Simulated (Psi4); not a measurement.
# Run report: SnHClF, polarizability calculation

The run: polarizability calculation of SnHClF, multiplicity 2. Method and program: HF/def2-SVP, UHF, core potentials def2 (Psi4 1.11).

The geometry comes from this level: PBE0-D4/def2-TZVP.

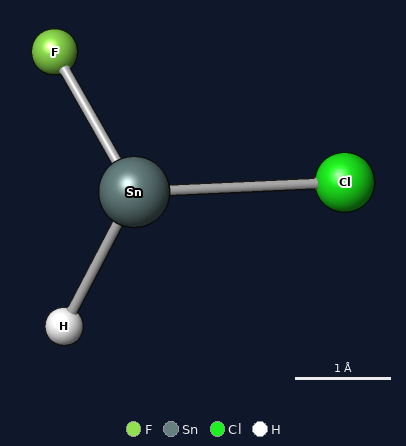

Fig. 1: The structure (ball-and-stick view, seen on its broad side). Sticks mark near contacts. Bond lengths as drawn: Cl–Sn 2.33 Å, F–Sn 1.92 Å and H–Sn 1.74 Å.

Key numbers:

- outcome: converged
- total energy: −772.682857 hartree
- basis functions: 63
- ⟨S²⟩: 0.762
- dipole moment: 3.62 D
- hardware: 1 thread of AMD EPYC (Zen 3), 64 GiB of memory available, shared host
- wall time: 6.3 s
- peak memory: 0.2 GiB

Input file (run.py):
```python
import psi4

psi4.set_memory('1600 MB')
psi4.set_num_threads(1)
psi4.core.set_output_file('clfhsn.out', False)

m = psi4.geometry("""
0 2
F     -2.86255713     0.49321852     1.62629830
Sn    -0.47337639    -0.39438584    -0.96357135
Cl     2.60404260    -2.68794644     1.19714150
H      0.83677073     2.47535225    -1.89785195
units bohr
symmetry c1
""")

psi4.set_options({
    'basis': 'def2-SVP',
    'reference': 'uhf',
    'puream': True,
    'scf_type': 'pk',
    'maxiter': 150,
})

e_tot = psi4.properties('hf', properties=['dipole_polarizabilities'], molecule=m)
print(f'total energy {e_tot:.8f} hartree = {e_tot * 27.211386:.5f} eV')
```

Command:
```bash
python run.py
```

Output:
```
=> Loading Basis Set <=

    Name: DEF2-SVP
    Role: ORBITAL
    Keyword: BASIS

    !!!  WARNING: ECP capability is in beta. Please check occupations closely.  !!!

         ---------------------------------------------------------
                                   SCF
                              UHF Reference
                        1 Threads,   1525 MiB Core
         ---------------------------------------------------------

  ==> Geometry <==

    Molecular point group: c1
    Full point group: C1

    Geometry (in Bohr), charge = 0, multiplicity = 2:

       Center              X                  Y                   Z               Mass
    ------------   -----------------  -----------------  -----------------  -----------------
         F           -2.752541781111     1.233263455960     1.881833454912    18.998403162730
         SN          -0.363361041111     0.345659095960    -0.708036195088   119.902201630000
         CL           2.714057948889    -1.947901504040     1.452676654912    34.968852682000
         H            0.946786078889     3.215397185960    -1.642316795088     1.007825032230

  Running in c1 symmetry.

  Rotational constants: A =      0.31255  B =      0.09644  C =      0.07524 [cm^-1]
  Rotational constants: A =   9369.99638  B =   2891.20271  C =   2255.52980 [MHz]
  Nuclear repulsion =  174.577244549676152

  Charge       = 0
  Multiplicity = 2
  Electrons    = 49
  Nalpha       = 25
  Nbeta        = 24

  ==> Algorithm <==

  SCF Algorithm Type is PK.
  DIIS enabled.
  MOM disabled.
  Fractional occupation disabled.
  Guess Type is SAD.
  Energy threshold   = 1.00e-06
  Density threshold  = 1.00e-06
  Integral threshold = 1.00e-12

  ==> Primary Basis <==

  Basis Set: DEF2-SVP
    Blend: DEF2-SVP
    Number of shells: 27
    Number of basis functions: 63
    Number of Cartesian functions: 67
    Spherical Harmonics?: true
    Max angular momentum: 2

  Core potential: DEF2-SVP
    Number of shells: 4
    Number of ECP primitives: 18
    Number of ECP core electrons: 28
    Max angular momentum: 3

  ==> Integral Setup <==

  Using in-core PK algorithm.
   Calculation information:
      Number of atoms:                   4
      Number of AO shells:              27
      Number of primitives:             58
      Number of atomic orbitals:        67
      Number of basis functions:        63

      Integral cutoff                 1.00e-12
      Number of threads:                 1

  Performing in-core PK
  Using 4066272 doubles for integral storage.
  We computed 64319 shell quartets total.
  Whereas there are 71631 unique shell quartets.

  ==> DiskJK: Disk-Based J/K Matrices <==

    J tasked:                  Yes
    K tasked:                  Yes
    wK tasked:                  No
    Memory [MiB]:             1144
    Schwarz Cutoff:          1E-12

  Minimum eigenvalue in the overlap matrix is 2.9829380102E-02.
  Reciprocal condition number of the overlap matrix is 8.5876698395E-03.
    Using symmetric orthogonalization.

  ==> Pre-Iterations <==

  SCF Guess: Superposition of Atomic Densities via on-the-fly atomic UHF (no occupation information).

   -------------------------
    Irrep   Nso     Nmo
   -------------------------
     A         63      63
   -------------------------
    Total      63      63
   -------------------------

  ==> Iterations <==

                        Total Energy        Delta E     RMS |[F,P]|

   @UHF iter SAD:  -770.56620148890499   -7.70566e+02   0.00000e+00
   @UHF iter   1:  -772.60151213086601   -2.03531e+00   6.74888e-03 DIIS/ADIIS
   @UHF iter   2:  -772.65365973718872   -5.21476e-02   4.67490e-03 DIIS/ADIIS
   @UHF iter   3:  -772.68149883395427   -2.78391e-02   4.89276e-04 DIIS/ADIIS
   @UHF iter   4:  -772.68254110199609   -1.04227e-03   2.00421e-04 DIIS/ADIIS
   @UHF iter   5:  -772.68281090510834   -2.69803e-04   6.66998e-05 DIIS
   @UHF iter   6:  -772.68284657498089   -3.56699e-05   2.74252e-05 DIIS
   @UHF iter   7:  -772.68285423230009   -7.65732e-06   1.26885e-05 DIIS
   @UHF iter   8:  -772.68285639104499   -2.15874e-06   6.32377e-06 DIIS
   @UHF iter   9:  -772.68285711430690   -7.23262e-07   2.62766e-06 DIIS
   @UHF iter  10:  -772.68285722698101   -1.12674e-07   1.07608e-06 DIIS
   @UHF iter  11:  -772.68285724330792   -1.63269e-08   4.13091e-07 DIIS
  Energy and wave function converged.

  ==> Post-Iterations <==

   @Spin Contamination Metric:   1.191061086E-02
   @S^2 Expected:                7.500000000E-01
   @S^2 Observed:                7.619106109E-01
   @S   Expected:                5.000000000E-01
   @S   Observed:                5.000000000E-01

    Orbital Energies [Eh]
    ---------------------

    Alpha Occupied:

       1A   -104.785420     2A    -26.234488     3A    -10.548038
       4A     -8.024074     5A     -8.019888     6A     -8.019549
       7A     -5.931545     8A     -4.122752     9A     -4.119390
      10A     -4.116821    11A     -1.509368    12A     -1.391701
      13A     -1.386839    14A     -1.384163    15A     -1.382904
      16A     -1.368396    17A     -1.073984    18A     -0.705448
      19A     -0.613488    20A     -0.606445    21A     -0.578207
      22A     -0.509894    23A     -0.470590    24A     -0.461789
      25A     -0.373740

    Alpha Virtual:

      26A      0.079673    27A      0.096363    28A      0.144544
      29A      0.255289    30A      0.310050    31A      0.334958
      32A      0.395007    33A      0.458336    34A      0.484832
      35A      0.507343    36A      0.566782    37A      0.676942
      38A      0.814944    39A      0.866431    40A      1.045111
      41A      1.053276    42A      1.064088    43A      1.066772
      44A      1.125231    45A      1.209731    46A      1.216392
      47A      1.491917    48A      1.546144    49A      1.573102
      50A      1.622263    51A      1.740443    52A      1.765102
      53A      2.011387    54A      2.090891    55A      3.504082
      56A      3.506822    57A      3.518153    58A      3.524487
      59A      3.614335    60A     14.997389    61A     15.420000
      62A     15.597897    63A     52.291628

    Beta Occupied:

       1A   -104.784160     2A    -26.231276     3A    -10.546707
       4A     -8.020534     5A     -8.018938     6A     -8.017645
       7A     -5.925650     8A     -4.118601     9A     -4.116467
      10A     -4.112325    11A     -1.501336    12A     -1.387853
      13A     -1.380514    14A     -1.379983    15A     -1.378460
      16A     -1.363297    17A     -1.063292    18A     -0.672651
      19A     -0.604132    20A     -0.594413    21A     -0.551018
      22A     -0.475318    23A     -0.461349    24A     -0.453414

    Beta Virtual:

      25A     -0.026404    26A      0.103697    27A      0.118058
      28A      0.176797    29A      0.266650    30A      0.337335
      31A      0.358266    32A      0.408790    33A      0.490824
      34A      0.504282    35A      0.548309    36A      0.593147
      37A      0.689137    38A      0.822427    39A      0.896306
      40A      1.049221    41A      1.055242    42A      1.073516
      43A      1.078078    44A      1.136232    45A      1.215725
      46A      1.218814    47A      1.499518    48A      1.555897
      49A      1.576375    50A      1.629489    51A      1.766916
      52A      1.787563    53A      2.019919    54A      2.111243
      55A      3.506746    56A      3.509893    57A      3.524529
      58A      3.527963    59A      3.620059    60A     15.011370
      61A     15.422725    62A     15.601458    63A     52.294112

    Final Occupation by Irrep:
              A
    DOCC [    24 ]
    SOCC [     1 ]
    NA   [    25 ]
    NB   [    24 ]

  @UHF Final Energy:  -772.68285724330792

   => Energetics <=

    Nuclear Repulsion Energy =            174.5772445496761520
    One-Electron Energy =               -1499.6219033852785287
    Two-Electron Energy =                 552.3618015922944551
    Total Energy =                       -772.6828572433079216

  UHF NO Occupations:
  HONO-2 :   23  A 1.9991900
  HONO-1 :   24  A 1.9953568
  HONO-0 :   25  A 1.0000000
  LUNO+0 :   26  A 0.0046432
  LUNO+1 :   27  A 0.0008100
  LUNO+2 :   28  A 0.0002954
  LUNO+3 :   29  A 0.0000850

Computation Completed

Properties will be evaluated at   0.000000,   0.000000,   0.000000 [a0]

Properties computed using the HF density matrix

 Multipole Moments:

 ------------------------------------------------------------------------------------
     Multipole            Electronic (a.u.)      Nuclear  (a.u.)        Total (a.u.)
 ------------------------------------------------------------------------------------

 L = 1.  Multiply by 2.5417464519 to convert [e a0] to [Debye]
 Dipole X            :        -14.3042662           14.3189523            0.0146861
 Dipole Y            :         11.2908353          -11.1950572            0.0957781
 Dipole Z            :        -25.8329382           24.4128911           -1.4200471
 Magnitude           :                                                    1.4233492

 ------------------------------------------------------------------------------------

         ---------------------------------------------------------
                       CPSCF Linear Response Solver
         ---------------------------------------------------------

   ==> Requested Responses <==

    Dipole polarizabilities

   ==> Coupled-Perturbed UHF Solver <==

    Maxiter             =         100
    Convergence         =   1.000E-06
    Number of equations =           6
   -----------------------------------------------------
     Iter   Residual RMS      Max RMS  Remain  Time [s]
   -----------------------------------------------------
    Guess      2.016e+00    2.038e+00       3         0
        1      7.542e-01    8.134e-01       3         0
        2      2.732e-01    2.879e-01       3         0
        3      1.166e-01    1.255e-01       3         1
        4      5.003e-02    5.670e-02       3         1
        5      2.076e-02    2.877e-02       3         1
        6      8.790e-03    1.543e-02       3         1
        7      3.605e-03    5.786e-03       3         1
        8      1.518e-03    2.286e-03       3         1
        9      4.853e-04    5.539e-04       3         1
       10      1.820e-04    2.037e-04       3         2
       11      8.328e-05    8.877e-05       3         2
       12      3.251e-05    3.810e-05       3         2
       13      1.223e-05    1.368e-05       3         2
       14      4.533e-06    5.199e-06       3         2
       15      1.405e-06    1.680e-06       3         2
       16      5.409e-07    6.638e-07       0         2
   -----------------------------------------------------

    Solver has converged.

   ==> Response Properties <==

    => Dipole polarizabilities <=

              X          Y          Z
    ----- ---------- ---------- ----------
      X     40.20979   -5.31485    3.62108
      Y     -5.31485   40.97548   -8.29399
      Z      3.62108   -8.29399   33.89416

	total time  =          4 seconds =       0.07 minutes
```
